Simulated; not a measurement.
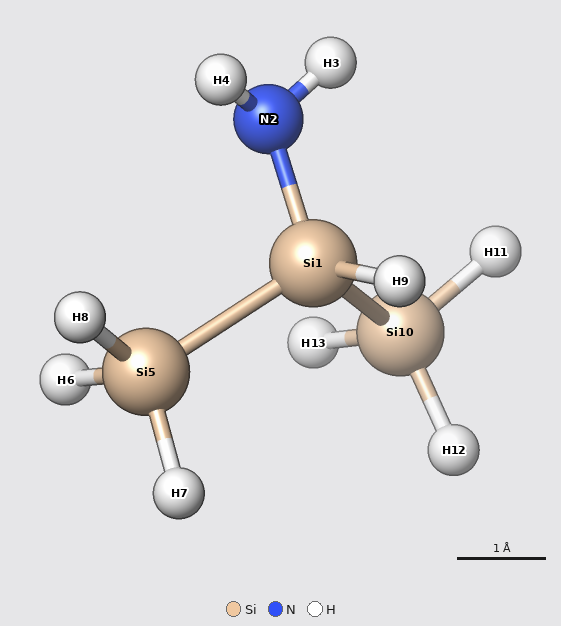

Fig. 1: The structure as given in the input (ball-and-stick view, seen at a tilt; atoms are numbered from 1 in the order of the input).

# Run report: Si₃NH₉, molecular dynamics (part 1 of 2)

System: Si₃NH₉.
Method: RKS PBE-D4/6-31G*.

One setting was made poor on purpose. It belongs to a series of runs on one base structure; here: dynamics from the start. Figures and captions count atoms from 1; the log counts them from 0 in places.

## Output
```
Engine: dft, aarch64-unknown-linux-gnu
Functional definition: PBE
  parameter kappa = 0.804
  parameter beta = 0.06672455060314922
  exchange = pbe_x(kappa = kappa, mu = beta*pi^2/3)
  correlation = pbe_c(beta = beta)
1202 factors; their error is unknown
mean field evaluation 1: about -25246.3209 eV, gradient 5.9e1 eV
mean field evaluation 2: about -25212.9985 eV, gradient 1.2e2 eV
mean field evaluation 4: about -25253.6060 eV, gradient 5.5e0 eV
mean field evaluation 8: about -25253.7350 eV, gradient 9.8e-2 eV
mean field evaluation 16: about -25253.6254 eV, gradient 2.9e-5 eV
mean field -25253.62536699 eV, -928.0536147149 hartree, gradient 2.9e-5 eV, S^2 0.000000; 0 other end points of the search recorded, 0 dependent functions left out
the calculation of the forces begins
reference -25253.62541170 eV, -928.0536163580 hartree; 29, 29 occupied and 61, 61 virtual orbitals, 1202 factors
md step     0: t =     0.00 fs  T =  2000.0 K  F+E_penalty+E_count = -25253.93243593 eV  E_kin = 2.843720 eV  conserved = -25251.08871595 eV  (26 SCF iters)
these checks for a lower state are left out or cut short: starts, cluster_reference, orbital_swaps, neighbouring_geometries, increment
1202 factors; their error is unknown
mean field -25252.63318653 eV, -928.0171527555 hartree, gradient 1.7e-5 eV, S^2 0.000000; 0 other end points of the search recorded, 0 dependent functions left out
[... from here on the field's lines of each further geometry are left out, up to the last ...]
md step     1: t =     2.50 fs  T =  1574.0 K  F+E_penalty+E_count = -25252.94055740 eV  E_kin = 2.238061 eV  conserved = -25250.70436603 eV  (28 SCF iters, 9 dispersion substeps)
md step     2: t =     5.00 fs  T =  1356.1 K  F+E_penalty+E_count = -25252.65060647 eV  E_kin = 1.928145 eV  conserved = -25250.73890600 eV  (28 SCF iters, 9 dispersion substeps)
md step     3: t =     7.50 fs  T =  1186.2 K  F+E_penalty+E_count = -25252.39213392 eV  E_kin = 1.686667 eV  conserved = -25250.75321089 eV  (27 SCF iters, 9 dispersion substeps)
md step     4: t =    10.00 fs  T =   814.5 K  F+E_penalty+E_count = -25251.50160072 eV  E_kin = 1.158107 eV  conserved = -25250.43527980 eV  (34 SCF iters, 9 dispersion substeps)
md step     5: t =    12.50 fs  T =  1041.8 K  F+E_penalty+E_count = -25251.32166033 eV  E_kin = 1.481271 eV  conserved = -25250.00057769 eV  (34 SCF iters, 9 dispersion substeps)
md step     6: t =    15.00 fs  T =  1314.4 K  F+E_penalty+E_count = -25251.66486405 eV  E_kin = 1.868945 eV  conserved = -25250.07279974 eV  (29 SCF iters, 9 dispersion substeps)
md step     7: t =    17.50 fs  T =  1827.2 K  F+E_penalty+E_count = -25252.56933593 eV  E_kin = 2.598022 eV  conserved = -25250.43154235 eV  (34 SCF iters, 9 dispersion substeps)
md step     8: t =    20.00 fs  T =  5226.6 K  F+E_penalty+E_count = -25248.84086323 eV  E_kin = 7.431563 eV  conserved = -25242.24699189 eV  (34 SCF iters, 9 dispersion substeps)
md step     9: t =    22.50 fs  T = 21155.2 K  F+E_penalty+E_count = -25246.88675298 eV  E_kin = 30.079799 eV  conserved = -25217.15128608 eV  (71 SCF iters, 17 dispersion substeps)
md step    10: t =    25.00 fs  T = 15820.3 K  F+E_penalty+E_count = -25245.42538874 eV  E_kin = 22.494279 eV  conserved = -25217.11577897 eV  (47 SCF iters, 43 dispersion substeps)
md step    11: t =    27.50 fs  T = 11752.8 K  F+E_penalty+E_count = -25245.15010736 eV  E_kin = 16.710872 eV  conserved = -25217.08718571 eV  (42 SCF iters, 43 dispersion substeps)
md step    12: t =    30.00 fs  T = 10024.2 K  F+E_penalty+E_count = -25246.44131166 eV  E_kin = 14.252942 eV  conserved = -25217.55724058 eV  (41 SCF iters, 43 dispersion substeps)
md step    13: t =    32.50 fs  T =  8528.0 K  F+E_penalty+E_count = -25246.05918289 eV  E_kin = 12.125644 eV  conserved = -25216.61743538 eV  (42 SCF iters, 43 dispersion substeps)
md step    14: t =    35.00 fs  T =  7653.2 K  F+E_penalty+E_count = -25245.20847946 eV  E_kin = 10.881813 eV  conserved = -25214.75919116 eV  (106 SCF iters, 43 dispersion substeps)
md step    15: t =    37.50 fs  T =  5954.3 K  F+E_penalty+E_count = -25244.70102360 eV  E_kin = 8.466226 eV  conserved = -25214.94157707 eV  (49 SCF iters, 43 dispersion substeps)
md step    16: t =    40.00 fs  T =  5092.9 K  F+E_penalty+E_count = -25244.68850494 eV  E_kin = 7.241389 eV  conserved = -25214.90634553 eV  (35 SCF iters, 43 dispersion substeps)
md step    17: t =    42.50 fs  T =  4940.5 K  F+E_penalty+E_count = -25245.45985201 eV  E_kin = 7.024665 eV  conserved = -25214.84401883 eV  (33 SCF iters, 43 dispersion substeps)
md step    18: t =    45.00 fs  T =  4244.7 K  F+E_penalty+E_count = -25246.64927249 eV  E_kin = 6.035397 eV  conserved = -25216.09131954 eV  (39 SCF iters, 43 dispersion substeps)
md step    19: t =    47.50 fs  T =  5040.8 K  F+E_penalty+E_count = -25244.42620177 eV  E_kin = 7.167269 eV  conserved = -25211.82118005 eV  (34 SCF iters, 43 dispersion substeps)
md step    20: t =    50.00 fs  T = 10682.1 K  F+E_penalty+E_count = -25242.83184145 eV  E_kin = 15.188380 eV  conserved = -25200.38991694 eV  (77 SCF iters, 43 dispersion substeps)
md step    21: t =    52.50 fs  T =  7669.1 K  F+E_penalty+E_count = -25241.63132475 eV  E_kin = 10.904387 eV  conserved = -25200.74099319 eV  (61 SCF iters, 43 dispersion substeps)
md step    22: t =    55.00 fs  T =  6048.4 K  F+E_penalty+E_count = -25241.34163505 eV  E_kin = 8.600021 eV  conserved = -25200.75616681 eV  (54 SCF iters, 43 dispersion substeps)
md step    23: t =    57.50 fs  T =  5073.4 K  F+E_penalty+E_count = -25241.35184398 eV  E_kin = 7.213654 eV  conserved = -25200.75458131 eV  (90 SCF iters, 43 dispersion substeps)
md step    24: t =    60.00 fs  T =  4514.4 K  F+E_penalty+E_count = -25241.66408107 eV  E_kin = 6.418791 eV  conserved = -25200.79922823 eV  (48 SCF iters, 43 dispersion substeps)
md step    25: t =    62.50 fs  T =  3945.7 K  F+E_penalty+E_count = -25241.71178095 eV  E_kin = 5.610196 eV  conserved = -25200.79664575 eV  (40 SCF iters, 43 dispersion substeps)
md step    26: t =    65.00 fs  T =  3469.9 K  F+E_penalty+E_count = -25241.69512264 eV  E_kin = 4.933719 eV  conserved = -25200.76158044 eV  (37 SCF iters, 43 dispersion substeps)
md step    27: t =    67.50 fs  T =  3201.1 K  F+E_penalty+E_count = -25241.94218507 eV  E_kin = 4.551494 eV  conserved = -25200.81575796 eV  (37 SCF iters, 43 dispersion substeps)
md step    28: t =    70.00 fs  T =  2863.9 K  F+E_penalty+E_count = -25241.90553950 eV  E_kin = 4.072082 eV  conserved = -25200.77603277 eV  (35 SCF iters, 43 dispersion substeps)
md step    29: t =    72.50 fs  T =  2682.5 K  F+E_penalty+E_count = -25242.05876462 eV  E_kin = 3.814180 eV  conserved = -25200.78246717 eV  (35 SCF iters, 43 dispersion substeps)
md step    30: t =    75.00 fs  T =  2612.4 K  F+E_penalty+E_count = -25242.34781769 eV  E_kin = 3.714511 eV  conserved = -25200.81506631 eV  (36 SCF iters, 43 dispersion substeps)
md step    31: t =    77.50 fs  T =  2431.7 K  F+E_penalty+E_count = -25242.38118764 eV  E_kin = 3.457521 eV  conserved = -25200.78886900 eV  (35 SCF iters, 43 dispersion substeps)
md step    32: t =    80.00 fs  T =  2335.5 K  F+E_penalty+E_count = -25242.52975746 eV  E_kin = 3.320722 eV  conserved = -25200.79603374 eV  (34 SCF iters, 43 dispersion substeps)
md step    33: t =    82.50 fs  T =  2293.2 K  F+E_penalty+E_count = -25242.73378399 eV  E_kin = 3.260635 eV  conserved = -25200.80838077 eV  (34 SCF iters, 41 dispersion substeps)
md step    34: t =    85.00 fs  T =  2229.7 K  F+E_penalty+E_count = -25242.84585691 eV  E_kin = 3.170388 eV  conserved = -25200.77957820 eV  (36 SCF iters, 41 dispersion substeps)
md step    35: t =    87.50 fs  T =  2329.2 K  F+E_penalty+E_count = -25243.22716242 eV  E_kin = 3.311840 eV  conserved = -25200.79887576 eV  (35 SCF iters, 41 dispersion substeps)
md step    36: t =    90.00 fs  T =  2450.0 K  F+E_penalty+E_count = -25243.64533015 eV  E_kin = 3.483602 eV  conserved = -25200.81918586 eV  (40 SCF iters, 41 dispersion substeps)
md step    37: t =    92.50 fs  T =  2448.2 K  F+E_penalty+E_count = -25243.86873375 eV  E_kin = 3.480948 eV  conserved = -25200.81148617 eV  (42 SCF iters, 41 dispersion substeps)
md step    38: t =    95.00 fs  T =  2319.5 K  F+E_penalty+E_count = -25243.96299486 eV  E_kin = 3.298043 eV  conserved = -25200.85881151 eV  (41 SCF iters, 41 dispersion substeps)
md step    39: t =    97.50 fs  T =  1863.7 K  F+E_penalty+E_count = -25243.49943486 eV  E_kin = 2.649916 eV  conserved = -25200.84656721 eV  (41 SCF iters, 41 dispersion substeps)
the calculation of the forces begins
reference -25242.54836278 eV, -927.6465423185 hartree; 29, 29 occupied and 61, 61 virtual orbitals, 1202 factors
1202 factors; their error is unknown
mean field evaluation 384: about -25229.8051 eV, gradient 1.4e1 eV
mean field evaluation 416: about -25242.5483 eV, gradient 2.0e-4 eV
mean field -25242.54828798 eV, -927.6465395693 hartree, gradient 3.2e-5 eV, S^2 0.000000; 7 other end points of the search recorded, 0 dependent functions left out
the calculation of the forces begins
reference -25242.54836278 eV, -927.6465423185 hartree; 29, 29 occupied and 61, 61 virtual orbitals, 1202 factors
md step    40: t =   100.00 fs  T =  1353.6 K  F+E_penalty+E_count = -25242.83573517 eV  E_kin = 1.924612 eV  conserved = -25200.77394409 eV  (224 SCF iters, 41 dispersion substeps)
```

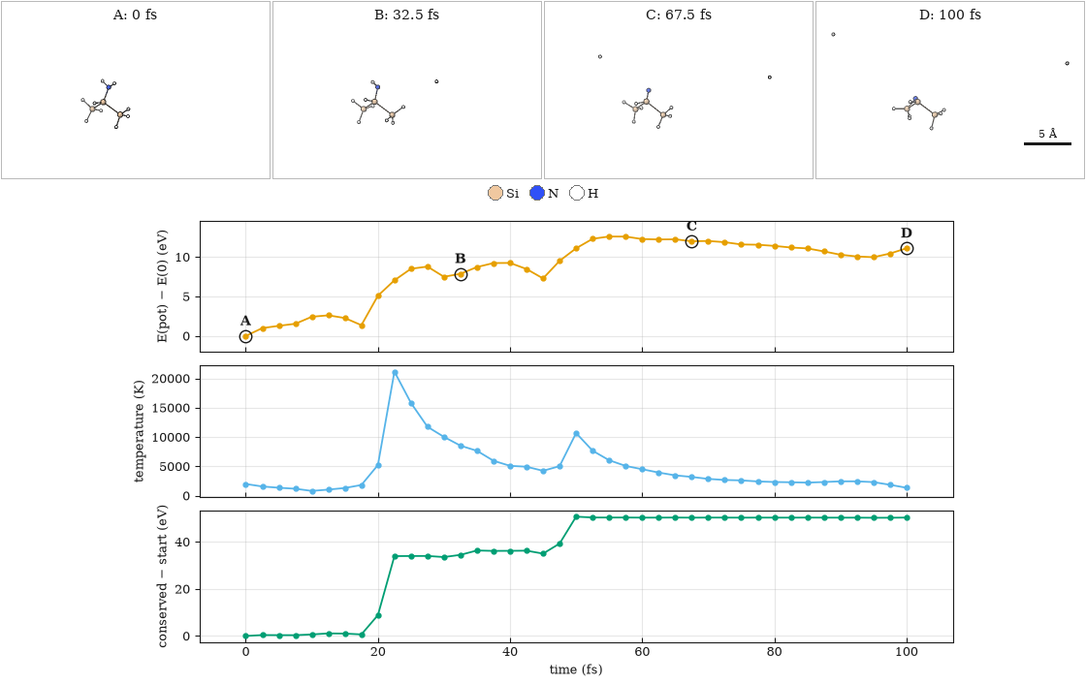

Fig. 2: Frames of the molecular dynamics (ball-and-stick, seen at a tilt) above the curves, on which the letters mark them. The trajectory kept here has 41 frames over 100 fs. The temperature starts at 2000 K, ranges from 815 to 21155 K and averages 3563 K over the second half. The potential energy ends 11.097 eV above its first value. The conserved quantity stays within 51 eV. After an unweighted best fit of the last frame on the first, the root-mean-square displacement is 6.20 Å, and H3 has moved furthest (17.75 Å).

```
Total energy: -25242.83580997 eV, -927.6571058079 hartree
Atom 0 at     0.007766    -0.079620     0.345274 Å, force     0.019197    -0.903609    -1.540742 eV/Å
Atom 1 at     1.610501    -0.458391     0.589636 Å, force    -4.273437    -3.131236     9.807100 eV/Å
Atom 2 at   -17.140398    -9.542488     7.495659 Å, force     0.000033     0.000010    -0.000003 eV/Å
Atom 3 at    -1.110408    11.532026     6.613688 Å, force    -0.000022    -0.000080    -0.000030 eV/Å
Atom 4 at     2.183586     0.107627    -0.667083 Å, force     4.740605     2.219859    -9.704906 eV/Å
Atom 5 at     3.254126    -0.762328    -1.487523 Å, force    -1.065936     0.318761     0.560435 eV/Å
Atom 6 at     0.865929     0.226588    -1.603380 Å, force     0.046309     0.259270    -0.209408 eV/Å
Atom 7 at     2.809100     1.407523    -0.861996 Å, force     0.165279     1.124595     0.185559 eV/Å
Atom 8 at    -0.820988     1.174529     0.297533 Å, force     0.325553     0.485081     0.595374 eV/Å
Atom 9 at    -1.211219    -1.781441    -0.749718 Å, force    -0.211698    -0.076546    -0.356213 eV/Å
Atom 10 at    -1.492463    -1.502929    -2.252987 Å, force     0.108040    -0.004880     0.890359 eV/Å
Atom 11 at    -0.243849    -2.880069    -0.604640 Å, force     0.320417    -0.473396    -0.184403 eV/Å
Atom 12 at    -2.441782    -2.257170    -0.039033 Å, force    -0.174340     0.182171    -0.043122 eV/Å
Dipole moment:    -0.369907     0.081166    -0.116672 e Å
```

Cost: the PBE-D4/6-31G* dynamics run behind this (13 atoms in its input) took 3.5 min of wall time on one thread of Arm Neoverse V1, with a peak memory of 0.19 GiB. Command: `dft run input.yaml --threads 1 --pin off --max-ram 2048MiB --backend cpu --events-out ev --progress --plain --runs-dir out`. The host was shared, so the time is rough. The program was a development build.
